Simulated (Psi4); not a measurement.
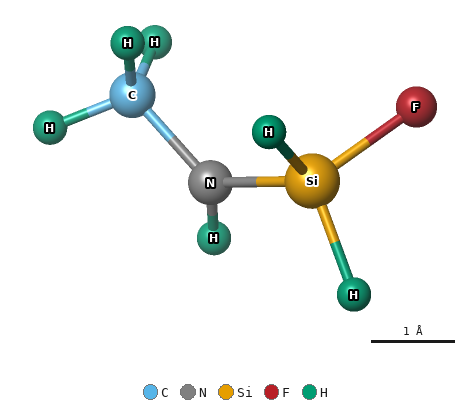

*The structure as given in the input (ball-and-stick view, seen at a tilt).*

Bond lengths as drawn: C–H 1.09 to 1.10 Å, C–N 1.45 Å, F–Si 1.61 Å, H–N 1.01 Å, H–Si 1.48 Å and N–Si 1.69 Å.

## Run report: CH$_{6}$FNSi, molecular dynamics (part 1 of 2)

The run: molecular dynamics of CH$_{6}$FNSi. Method and program: B3LYP/6-31G*, RKS (Psi4 1.11).

The geometry comes from this level: PBE0-D4/def2-TZVP.

### The program's output
```
gradient() will perform analytic gradient computation.

   => Loading Basis Set <=

    Name: 6-31G*
    Role: ORBITAL
    Keyword: BASIS

         ---------------------------------------------------------
                                   SCF
                              RKS Reference
                        1 Threads,   1525 MiB Core
         ---------------------------------------------------------

  ==> Geometry <==

    Molecular point group: c1
    Full point group: C1

    Geometry (in Angstrom), charge = 0, multiplicity = 1:

       Center              X                  Y                   Z               Mass
    ------------   -----------------  -----------------  -----------------  -----------------
         C           -1.346457824207     1.425582004346    -0.791708854141    12.000000000000
         N           -0.972576769523     0.508975546438     0.290976001923    14.003074004430
         SI           0.550295200596    -0.145437856537     0.535944061720    27.976926534650
         F            0.957439770343    -1.340882090081    -0.487073275654    18.998403162730
         H           -1.739556622649     0.987915059357    -1.715077418017     1.007825032230
         H           -1.995072528714     2.215220182846    -0.381638717627     1.007825032230
         H           -0.442349372716     1.934414836168    -1.161130995558     1.007825032230
         H           -1.731102878551     0.031843222929     0.728116522800     1.007825032230
         H            0.518310255854    -0.774844947297     1.887206661657     1.007825032230
         H            1.610507217479     0.873545118145     0.330460434260     1.007825032230

  Running in c1 symmetry.

  Rotational constants: A =      0.42818  B =      0.11322  C =      0.10068 [cm^-1]
  Rotational constants: A =  12836.43733  B =   3394.35951  C =   3018.34499 [MHz]
  Nuclear repulsion =  178.504840896285003

  Charge       = 0
  Multiplicity = 1
  Electrons    = 42
  Nalpha       = 21
  Nbeta        = 21

  ==> Algorithm <==

  SCF Algorithm Type is DF.
  DIIS enabled.
  MOM disabled.
  Fractional occupation disabled.
  Guess Type is SAD.
  Energy threshold   = 1.00e-08
  Density threshold  = 1.00e-08
  Integral threshold = 1.00e-12

  ==> Primary Basis <==

  Basis Set: 6-31G*
    Blend: 6-31G*
    Number of shells: 38
    Number of basis functions: 76
    Number of Cartesian functions: 76
    Spherical Harmonics?: false
    Max angular momentum: 2

  ==> DFT Potential <==

   => LibXC <=

    Version 7.1.2

   => Composite Functional: B3LYP <=

    B3LYP Hyb-GGA Exchange-Correlation Functional

    Deriv               =              1
    GGA                 =           TRUE
    Meta                =          FALSE

    Exchange Hybrid     =           TRUE
    MP2 Hybrid          =          FALSE

   => Exchange Functionals <=

    0.0800   Slater exchange
    0.7200         Becke 88

   => Exact (HF) Exchange <=

    0.2000               HF

   => Correlation Functionals <=

    0.1900   Vosko, Wilk & Nusair (VWN5_RPA)
    0.8100   Lee, Yang & Parr

   => LibXC Density Thresholds  <==

    XC_HYB_GGA_XC_B3LYP:  1.00E-15

   => Molecular Quadrature <=

    Radial Scheme          =       TREUTLER
    Pruning Scheme         =           NONE
    Nuclear Scheme         =       TREUTLER

    Blocking Scheme        =         OCTREE
    BS radius alpha        =              1
    Pruning alpha          =              1
    Radial Points          =             75
    Spherical Points       =            302
    Total Points           =         215775
    Total Blocks           =           1649
    Max Points             =            256
    Max Functions          =             75
    Weights Tolerance      =       1.00E-15

   => Loading Basis Set <=

    Name: (6-31G* AUX)
    Role: JKFIT
    Keyword: DF_BASIS_SCF

  ==> Integral Setup <==

  DFHelper Memory: AOs need 0.026 GiB; user supplied 0.731 GiB.
  SCF_SUBTYPE=INCORE selected. In-core MEM_DF algorithm will be used.
  Using in-core AOs.

  ==> MemDFJK: Density-Fitted J/K Matrices <==

    J tasked:                   Yes
    K tasked:                   Yes
    wK tasked:                   No
    Memory [MiB]:               748
    Algorithm:                 Core
    Schwarz Cutoff:           1E-12
    Mask sparsity (%):       1.0042
    Fitting Condition:        1E-10

   => Auxiliary Basis Set <=

  Basis Set: (6-31G* AUX)
    Blend: CC-PVDZ-JKFIT
    Number of shells: 162
    Number of basis functions: 523
    Number of Cartesian functions: 523
    Spherical Harmonics?: false
    Max angular momentum: 3

  Cached 100.0% of DFT collocation blocks in 0.387 [GiB].

  Minimum eigenvalue in the overlap matrix is 6.9211768069E-03.
  Reciprocal condition number of the overlap matrix is 1.0438128609E-03.
    Using symmetric orthogonalization.

  ==> Pre-Iterations <==

  SCF Guess: Superposition of Atomic Densities via on-the-fly atomic UHF (no occupation information).

   -------------------------
    Irrep   Nso     Nmo
   -------------------------
     A         76      76
   -------------------------
    Total      76      76
   -------------------------

  ==> Iterations <==

                           Total Energy        Delta E     RMS |[F,P]|

   @DF-RKS iter SAD:  -485.27346227307169   -4.85273e+02   0.00000e+00
   @DF-RKS iter   1:  -485.58740601166807   -3.13944e-01   1.06284e-02 DIIS/ADIIS
   @DF-RKS iter   2:  -485.22022459021480    3.67181e-01   1.54832e-02 DIIS/ADIIS
   @DF-RKS iter   3:  -485.86879476730724   -6.48570e-01   1.53295e-03 DIIS/ADIIS
   @DF-RKS iter   4:  -485.87387972755175   -5.08496e-03   7.78742e-04 DIIS/ADIIS
   @DF-RKS iter   5:  -485.87508800132673   -1.20827e-03   2.28734e-04 DIIS/ADIIS
   @DF-RKS iter   6:  -485.87519381870572   -1.05817e-04   5.72410e-05 DIIS
   @DF-RKS iter   7:  -485.87520164293107   -7.82423e-06   1.18612e-05 DIIS
   @DF-RKS iter   8:  -485.87520202536439   -3.82433e-07   1.90081e-06 DIIS
   @DF-RKS iter   9:  -485.87520203616850   -1.08041e-08   2.75089e-07 DIIS
   @DF-RKS iter  10:  -485.87520203640162   -2.33115e-10   4.94222e-08 DIIS
   @DF-RKS iter  11:  -485.87520203640827   -6.65068e-12   8.93962e-09 DIIS
  Energy and wave function converged.

  ==> Post-Iterations <==

   Electrons on quadrature grid:
      Ntotal   =   42.0000642799 ; deviation = 6.428e-05

    Orbital Energies [Eh]
    ---------------------

    Doubly Occupied:

       1A    -66.161616     2A    -24.662170     3A    -14.328870
       4A    -10.222281     5A     -5.306361     6A     -3.666391
       7A     -3.664887     8A     -3.664083     9A     -1.149598
      10A     -0.886754    11A     -0.683009    12A     -0.550418
      13A     -0.487779    14A     -0.453084    15A     -0.440818
      16A     -0.415516    17A     -0.411025    18A     -0.388099
      19A     -0.353250    20A     -0.326416    21A     -0.258330

    Virtual:

      22A      0.048774    23A      0.055833    24A      0.099645
      25A      0.117027    26A      0.134807    27A      0.149882
      28A      0.167149    29A      0.170047    30A      0.199859
      31A      0.213408    32A      0.272178    33A      0.322594
      34A      0.377650    35A      0.507487    36A      0.540873
      37A      0.602609    38A      0.622742    39A      0.647259
      40A      0.674273    41A      0.744539    42A      0.770561
      43A      0.820054    44A      0.884197    45A      0.903566
      46A      0.921454    47A      0.941299    48A      0.989149
      49A      1.025143    50A      1.099839    51A      1.129721
      52A      1.136503    53A      1.281038    54A      1.326341
      55A      1.355123    56A      1.391557    57A      1.522189
      58A      1.666259    59A      1.720460    60A      1.865726
      61A      1.867655    62A      1.908795    63A      1.959418
      64A      2.005250    65A      2.018720    66A      2.100778
      67A      2.236850    68A      2.319721    69A      2.355734
      70A      2.497600    71A      2.625306    72A      2.821397
      73A      2.947200    74A      3.781311    75A      4.162977
      76A      4.235395

    Final Occupation by Irrep:
              A
    DOCC [    21 ]
    NA   [    21 ]
    NB   [    21 ]

  @DF-RKS Final Energy:  -485.87520203640827

   => Energetics <=

    Nuclear Repulsion Energy =            178.5048408962850033
    One-Electron Energy =               -1025.1847702738339194
    Two-Electron Energy =                 398.0048242847934148
    DFT Exchange-Correlation Energy =     -37.2000969436527740
    Empirical Dispersion Energy =           0.0000000000000000
    VV10 Nonlocal Energy =                  0.0000000000000000
    Total Energy =                       -485.8752020364082682

Computation Completed

Properties will be evaluated at   0.000000,   0.000000,   0.000000 [a0]

Properties computed using the SCF density matrix

 Multipole Moments:

 ------------------------------------------------------------------------------------
     Multipole            Electronic (a.u.)      Nuclear  (a.u.)        Total (a.u.)
 ------------------------------------------------------------------------------------

 L = 1.  Multiply by 2.5417464519 to convert [e a0] to [Debye]
 Dipole X            :          3.7321206           -4.4313275           -0.6992069
 Dipole Y            :         -5.6728006            6.1989546            0.5261540
 Dipole Z            :         -0.0853564            0.1777718            0.0924153
 Magnitude           :                                                    0.8799256

 ------------------------------------------------------------------------------------

	total time  =          5 seconds =       0.08 minutes

         ------------------------------------------------------------
                                   SCF GRAD
         ------------------------------------------------------------

  ==> Geometry <==

    Molecular point group: c1
    Full point group: C1

    Geometry (in Angstrom), charge = 0, multiplicity = 1:

       Center              X                  Y                   Z               Mass
    ------------   -----------------  -----------------  -----------------  -----------------
         C           -1.346457824207     1.425582004346    -0.791708854141    12.000000000000
         N           -0.972576769523     0.508975546438     0.290976001923    14.003074004430
         SI           0.550295200596    -0.145437856537     0.535944061720    27.976926534650
         F            0.957439770343    -1.340882090081    -0.487073275654    18.998403162730
         H           -1.739556622649     0.987915059357    -1.715077418017     1.007825032230
         H           -1.995072528714     2.215220182846    -0.381638717627     1.007825032230
         H           -0.442349372716     1.934414836168    -1.161130995558     1.007825032230
         H           -1.731102878551     0.031843222929     0.728116522800     1.007825032230
         H            0.518310255854    -0.774844947297     1.887206661657     1.007825032230
         H            1.610507217479     0.873545118145     0.330460434260     1.007825032230

  Nuclear repulsion =  178.504840896285003

  ==> Basis Set <==

  Basis Set: 6-31G*
    Blend: 6-31G*
    Number of shells: 38
    Number of basis functions: 76
    Number of Cartesian functions: 76
    Spherical Harmonics?: false
    Max angular momentum: 2

  ==> DFJKGrad: Density-Fitted SCF Gradients <==

    Gradient:                    1
    J tasked:                  Yes
    K tasked:                  Yes
    wK tasked:                  No
    Integrals threads:           1
    Memory [MiB]:             1144
    Schwarz Cutoff:          1E-12
    Fitting Condition:       1E-10

   => Auxiliary Basis Set <=

  Basis Set: (6-31G* AUX)
    Blend: CC-PVDZ-JKFIT
    Number of shells: 162
    Number of basis functions: 523
    Number of Cartesian functions: 523
    Spherical Harmonics?: false
    Max angular momentum: 3

  ==> DFT Potential <==

   => LibXC <=

    Version 7.1.2

   => Composite Functional: B3LYP <=

    B3LYP Hyb-GGA Exchange-Correlation Functional

    Deriv               =              1
    GGA                 =           TRUE
    Meta                =          FALSE

    Exchange Hybrid     =           TRUE
    MP2 Hybrid          =          FALSE

   => Exchange Functionals <=

    0.0800   Slater exchange
    0.7200         Becke 88

   => Exact (HF) Exchange <=

    0.2000               HF

   => Correlation Functionals <=

    0.1900   Vosko, Wilk & Nusair (VWN5_RPA)
    0.8100   Lee, Yang & Parr

   => LibXC Density Thresholds  <==

    XC_HYB_GGA_XC_B3LYP:  1.00E-15

   => Molecular Quadrature <=

    Radial Scheme          =       TREUTLER
    Pruning Scheme         =           NONE
    Nuclear Scheme         =       TREUTLER

    Blocking Scheme        =         OCTREE
    BS radius alpha        =              1
    Pruning alpha          =              1
    Radial Points          =             75
    Spherical Points       =            302
    Total Points           =         215775
    Total Blocks           =           1649
    Max Points             =            256
    Max Functions          =             75
    Weights Tolerance      =       1.00E-15

  -Total Gradient:
     Atom            X                  Y                   Z
    ------   -----------------  -----------------  -----------------
       1       -0.012873878019    -0.012587024667    -0.004545176694
       2        0.004836681841    -0.013896371672     0.017925123340
       3       -0.021403791810     0.016137022914    -0.002614983063
       4        0.000877676067    -0.000857660554    -0.000140679718
       5        0.010749541160     0.007529834756    -0.005459506236
       6        0.002890192390     0.003916535120     0.007704508926
       7       -0.000991348651    -0.000285371318    -0.007385156733
       8        0.014276934338     0.004713824958    -0.005065287580
       9       -0.000836057363    -0.003085759944     0.001213047700
      10        0.002776373557    -0.002067890689    -0.001820615826

	total time  =          1 seconds =       0.02 minutes
```

### Standard output
```
step   0  Epot  -13221.425245  Ekin  0.148270  Etot  -13221.276974 eV  T   114.7 K
step   1  Epot  -13221.422437  Ekin  0.145454  Etot  -13221.276983 eV  T   112.5 K
step   2  Epot  -13221.413680  Ekin  0.136759  Etot  -13221.276921 eV  T   105.8 K
step   3  Epot  -13221.400154  Ekin  0.123345  Etot  -13221.276809 eV  T    95.4 K
step   4  Epot  -13221.383838  Ekin  0.107159  Etot  -13221.276679 eV  T    82.9 K
step   5  Epot  -13221.366998  Ekin  0.090434  Etot  -13221.276564 eV  T    70.0 K
step   6  Epot  -13221.351666  Ekin  0.075177  Etot  -13221.276488 eV  T    58.2 K
step   7  Epot  -13221.339250  Ekin  0.062786  Etot  -13221.276464 eV  T    48.6 K
step   8  Epot  -13221.330361  Ekin  0.053873  Etot  -13221.276488 eV  T    41.7 K
step   9  Epot  -13221.324873  Ekin  0.048330  Etot  -13221.276543 eV  T    37.4 K
step  10  Epot  -13221.322191  Ekin  0.045587  Etot  -13221.276605 eV  T    35.3 K
step  11  Epot  -13221.321634  Ekin  0.044983  Etot  -13221.276651 eV  T    34.8 K
step  12  Epot  -13221.322784  Ekin  0.046112  Etot  -13221.276672 eV  T    35.7 K
step  13  Epot  -13221.325650  Ekin  0.048976  Etot  -13221.276674 eV  T    37.9 K
step  14  Epot  -13221.330538  Ekin  0.053857  Etot  -13221.276681 eV  T    41.7 K
step  15  Epot  -13221.337682  Ekin  0.060963  Etot  -13221.276719 eV  T    47.2 K
```

### Trajectory as extended XYZ (Å, eV, eV/Å), 16 frames, from step=0 to step=15
```
10
Properties=species:S:1:pos:R:3:forces:R:3 step=0 energy=-13221.42535
C    -0.8498    0.8572   -0.7091   -0.0722   0.1730  -0.1785
N    -0.5092   -0.0784    0.3430   -0.1066   0.1105   0.1226
Si    1.0258   -0.7404    0.6109    0.3545   0.0571   0.2601
F     1.4449   -1.9043   -0.4134    0.1207  -0.4093  -0.3328
H    -1.3105    0.3736   -1.5777   -0.0676  -0.0358  -0.1047
H    -1.5320    1.6303   -0.3442   -0.0876   0.0895   0.0238
H     0.0558    1.3606   -1.0553    0.0882   0.0388  -0.0166
H    -1.3073   -0.5184    0.7725   -0.2064  -0.1257   0.1105
H     1.0285   -1.3562    1.9568   -0.0341   0.0394   0.0838
H     2.0367    0.3247    0.4196   -0.0077   0.0829   0.0455
```

The Psi4 run behind this (10 atoms in its input) took 1.7 min (wall time) on one thread of Intel Xeon Platinum 8488C (Sapphire Rapids). The host was shared, so the time is rough.
